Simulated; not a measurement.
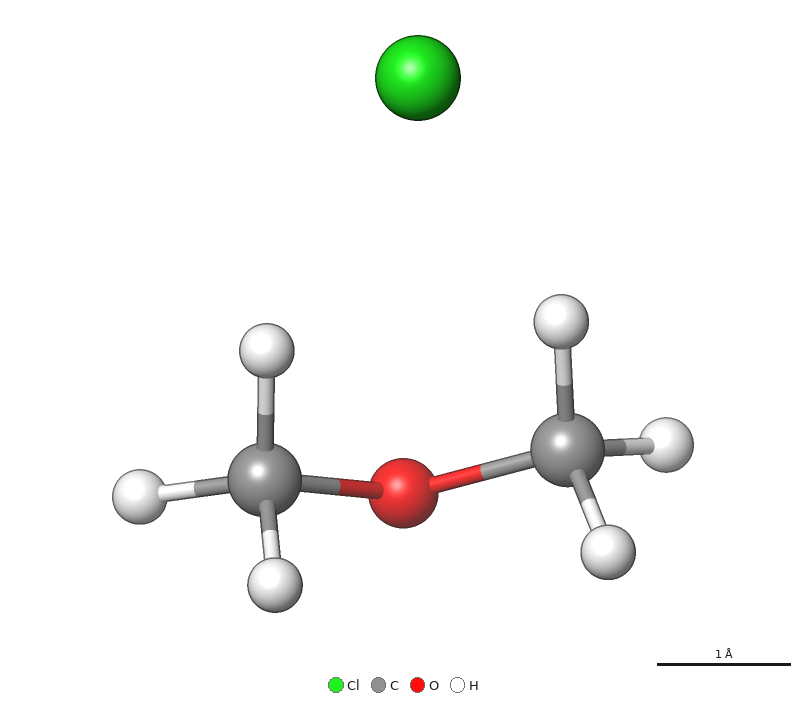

The structure as it stands in the input.

Input file:

```yaml
crystal:
  periodic: [false, false, false]
  atoms:
    - {symbol: Cl, position_ang: [2.729794, 1.485485, 0.310977]}
    - {symbol: C, position_ang: [-0.770612, 0.744217, -0.584424]}
    - {symbol: O, position_ang: [-1.030961, -0.238099, 0.390871]}
    - {symbol: C, position_ang: [0.087081, -1.075809, 0.570038]}
    - {symbol: H, position_ang: [0.167245, 1.276586, -0.376052]}
    - {symbol: H, position_ang: [-0.694383, 0.291683, -1.586966]}
    - {symbol: H, position_ang: [-1.613913, 1.439663, -0.579183]}
    - {symbol: H, position_ang: [0.249343, -1.709421, -0.317605]}
    - {symbol: H, position_ang: [-0.124357, -1.722292, 1.425715]}
    - {symbol: H, position_ang: [1.000567, -0.492012, 0.746428]}
basis:
  gaussian: {orbitals: def2-TZVPD}
total_charge: -1
hamiltonian: {xc: pbe0, dispersion: d4}
phonons: {temperatures: {t_min: 298.15, t_max: 900, t_step: 200}}
```

Result (its end):

```
mean field -16736.23052319 eV, -615.0451275029 hartree, gradient 1.9e-6 eV, S^2 0.000000; 0 other end points of the search recorded, 0 dependent functions left out
the calculation of the forces begins
reference -16736.23056372 eV, -615.0451289923 hartree; 22, 22 occupied and 192, 192 virtual orbitals, 1146 factors
these checks for a lower state are left out or cut short: stability, starts, cluster_reference, orbital_swaps, neighbouring_geometries, increment
1146 factors; their error is unknown
mean field -16736.23054675 eV, -615.0451283687 hartree, gradient 1.9e-6 eV, S^2 0.000000; 0 other end points of the search recorded, 0 dependent functions left out
the calculation of the forces begins
reference -16736.23058728 eV, -615.0451298580 hartree; 22, 22 occupied and 192, 192 virtual orbitals, 1146 factors
these checks for a lower state are left out or cut short: stability, starts, cluster_reference, orbital_swaps, neighbouring_geometries, increment
1146 factors; their error is unknown
mean field -16736.23054270 eV, -615.0451282198 hartree, gradient 1.9e-6 eV, S^2 0.000000; 0 other end points of the search recorded, 0 dependent functions left out
the calculation of the forces begins
reference -16736.23058323 eV, -615.0451297092 hartree; 22, 22 occupied and 192, 192 virtual orbitals, 1146 factors
Total energy: -16736.36566294 eV, -615.0500937969 hartree
Atom 0 at     2.729794     1.485485     0.310977 Å, force     0.000025    -0.000095     0.000140 eV/Å
Atom 1 at    -0.770612     0.744217    -0.584424 Å, force    -0.000985     0.001224    -0.001321 eV/Å
Atom 2 at    -1.030961    -0.238099     0.390871 Å, force    -0.000726    -0.000529     0.000308 eV/Å
Atom 3 at     0.087081    -1.075809     0.570038 Å, force     0.000357    -0.001816     0.000325 eV/Å
Atom 4 at     0.167245     1.276586    -0.376052 Å, force     0.000310     0.000397     0.000295 eV/Å
Atom 5 at    -0.694383     0.291683    -1.586966 Å, force    -0.000662     0.000743    -0.000106 eV/Å
Atom 6 at    -1.613913     1.439663    -0.579183 Å, force     0.000906    -0.000489    -0.000167 eV/Å
Atom 7 at     0.249343    -1.709421    -0.317605 Å, force    -0.000176    -0.000477     0.000903 eV/Å
Atom 8 at    -0.124357    -1.722292     1.425715 Å, force     0.000564     0.000631    -0.000632 eV/Å
Atom 9 at     1.000567    -0.492012     0.746428 Å, force     0.000388     0.000411     0.000255 eV/Å
Dipole moment:    -1.375679    -0.786621    -0.216458 e Å
Vibrations: 89.47 93.09 118.19 223.05 238.28 426.09 962.21 1129.32 1168.51 1200.73 1208.00 1277.34 1458.38 1469.19 1476.77 1493.93 1503.04 1519.32 2949.77 2958.49 3028.16 3028.44 3099.05 3102.83 cm⁻¹, zero-point energy 2.183465 eV
```

Cost: the PBE0-D4/def2-TZVPD vibrational analysis behind this (10 atoms in its input) took 1.9 min of wall time on 4 threads (processor not recorded). The program was a development build.
